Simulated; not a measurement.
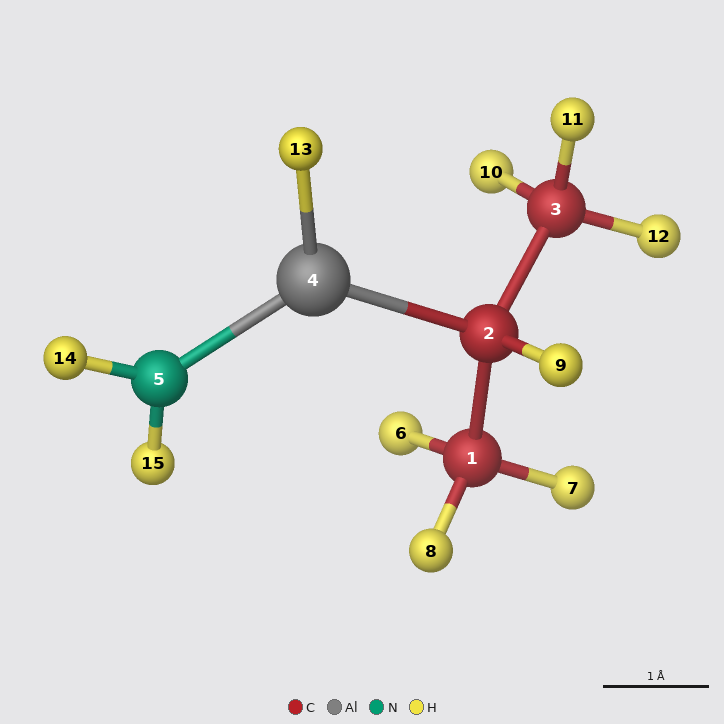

Computed geometry: PBE0-D4/def2-TZVP optimisation.

List the bonds and their lengths.

```csv
bond,length (Å)
C1–C2,1.527
C1–H6,1.095
C1–H7,1.097
C1–H8,1.094
C2–C3,1.530
C2–Al4,1.968
C2–H9,1.101
C3–H10,1.096
C3–H11,1.094
C3–H12,1.097
Al4–N5,1.771
Al4–H13,1.590
N5–H14,1.007
N5–H15,1.007
```

The PBE0-D4/def2-TZVP relaxation behind this (15 atoms in its input) took 37 s on one NVIDIA H100 GPU, with 2 threads of AMD EPYC 7R13. The host and GPU were shared, and the program was a development build.
